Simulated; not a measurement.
| atom | x (Å) | y (Å) | z (Å) |
| --- | --- | --- | --- |
| Al | -1.5670 | -0.1081 | -0.4015 |
| N | -0.3628 | -0.5272 | 1.0166 |
| C | 1.0817 | -0.3966 | 1.1805 |
| H | -1.1450 | -1.5766 | 0.3720 |
| C | -0.5605 | 0.9494 | -1.7309 |
| H | -0.8201 | -0.7389 | 1.8975 |
| H | 1.5384 | -0.1963 | 0.2108 |
| H | 1.3246 | 0.4397 | 1.8448 |
| H | 1.5319 | -1.3016 | 1.5970 |
| H | -0.1150 | 1.8408 | -1.2744 |
| H | 0.2607 | 0.3414 | -2.1328 |
| H | -1.1668 | 1.2739 | -2.5795 |

A transition-state structure; geometry: PBE0-D4/def2-TZVP.

All numbers below come from RKS PBE0-D4/def2-TZVPP.

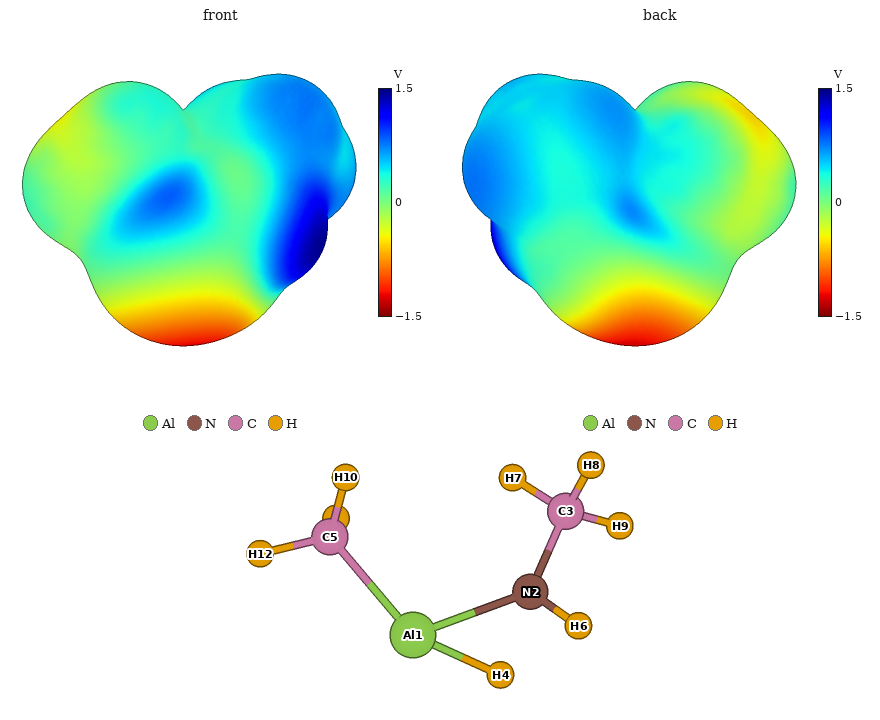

C2H8AlN. The electrostatic potential painted on the density surface at 0.001 e/bohr³, seen from the front and from behind; the colour scale runs from red (negative) to blue (positive). The bare structure is drawn below in the same view.

Which sites attract a positive test charge, and which a negative one?

Answer. A positive charge is drawn to the negative regions and a negative charge to the positive ones. The most negative region (about −1.2 V, or −28 kcal/mol for a unit charge) lies over H4, the most positive (about +1.4 V, or +32 kcal/mol for a unit charge) over H6.

Run time: a run of the PBE0-D4/def2-TZVPP calculation behind this (12 atoms in its input) took 2.7 s of wall time on 4 threads of Arm Neoverse V1. Command: `dft run in.yaml --threads 4 --pin off --events-out ev --progress --plain --max-ram 9574MiB`. The host was shared, so the time is rough. The program was a development build.
